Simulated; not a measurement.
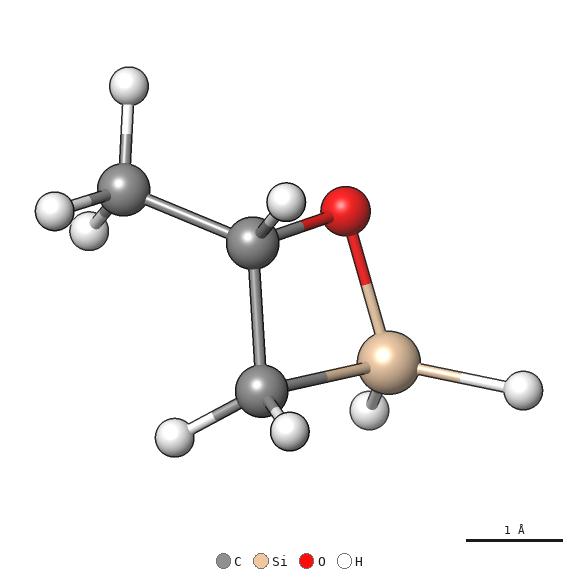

The picture shows the input geometry.

The calculation was set up as follows.

```yaml
crystal:
  periodic: [false, false, false]
  atoms:
    - {symbol: C, position_ang: [-1.455721, 0.402421, -0.840550]}
    - {symbol: C, position_ang: [-0.608421, -0.139775, 0.279095]}
    - {symbol: C, position_ang: [0.656220, -0.923130, -0.163171]}
    - {symbol: Si, position_ang: [1.532513, 0.374764, 0.857464]}
    - {symbol: O, position_ang: [-0.018687, 0.952875, 1.041927]}
    - {symbol: H, position_ang: [-2.242390, 1.048284, -0.445540]}
    - {symbol: H, position_ang: [-1.921306, -0.417108, -1.394298]}
    - {symbol: H, position_ang: [-0.845534, 0.987941, -1.533118]}
    - {symbol: H, position_ang: [-1.223046, -0.734644, 0.963223]}
    - {symbol: H, position_ang: [0.822760, -0.892797, -1.240157]}
    - {symbol: H, position_ang: [0.691558, -1.955929, 0.179550]}
    - {symbol: H, position_ang: [2.173517, -0.061328, 2.128277]}
    - {symbol: H, position_ang: [2.459033, 1.323626, 0.182199]}
basis:
  gaussian: {orbitals: "6-31G*"}
hamiltonian: {xc: {name: revPBE}}
md: {timestep: 0.5 fs, n_steps: 30, ensemble: nve, temperature: 1500, initial_velocities: maxwell_boltzmann, seed: 706}
```

Command:

```sh
dft run in.yaml --threads 4 --pin off --events-out ev --progress --plain --max-ram 10444MiB
```

Output (its end):

```
mean field -13161.26228649 eV, -483.6674680044 hartree, gradient 1.5e-5 eV, S^2 0.000000; 1 other end points of the search recorded, 0 dependent functions left out
the calculation of the forces begins
reference -13161.26232620 eV, -483.6674694638 hartree; 24, 24 occupied and 71, 71 virtual orbitals, 1194 factors
md step    30: t =    15.00 fs  T =   656.8 K  F+E_penalty+E_count = -13161.26228649 eV  E_kin = 0.933849 eV  conserved = -13160.32843784 eV  (52 SCF iters)
Total energy: -13161.26232620 eV, -483.6674694638 hartree
Atom 0 at    -1.359851     0.423609    -0.895432 Å, force     1.013941     0.156062     0.856847 eV/Å
Atom 1 at    -0.579226    -0.180321     0.349266 Å, force    -3.312600    -0.062405    -0.515456 eV/Å
Atom 2 at     0.594425    -1.045556    -0.256208 Å, force     0.365188     1.858628     0.568738 eV/Å
Atom 3 at     1.521764     0.443878     0.826439 Å, force     0.064502    -1.168070    -0.864946 eV/Å
Atom 4 at    -0.045644     0.950604     1.150935 Å, force     0.040166    -0.774350    -0.371700 eV/Å
Atom 5 at    -2.025655     1.303925    -0.656782 Å, force     0.979810    -0.233363     0.034861 eV/Å
Atom 6 at    -2.136777    -0.368562    -1.128188 Å, force     1.208370     0.339375    -1.079937 eV/Å
Atom 7 at    -0.395116     0.718616    -1.568480 Å, force    -2.939215    -0.531447     0.400495 eV/Å
Atom 8 at    -1.344076    -0.770743     1.022177 Å, force     1.364154     0.753271    -0.869213 eV/Å
Atom 9 at     0.571854    -1.128378    -1.410042 Å, force     0.132997     0.055694     1.773605 eV/Å
Atom 10 at     0.653801    -2.002557     0.275378 Å, force     0.400509    -0.227471    -0.229965 eV/Å
Atom 11 at     2.170637    -0.234031     1.950197 Å, force     0.459075    -0.250133     0.643648 eV/Å
Atom 12 at     2.393374     1.579598     0.416518 Å, force     0.223103     0.084209    -0.346977 eV/Å
Dipole moment:     0.032840    -0.242486    -0.186363 e Å
```

The run converged.

Cost: the run behind this (13 atoms in its input) took 14 s of wall time on 4 threads of AMD EPYC 9R45. The host was shared, so the time is rough. The program was a development build.
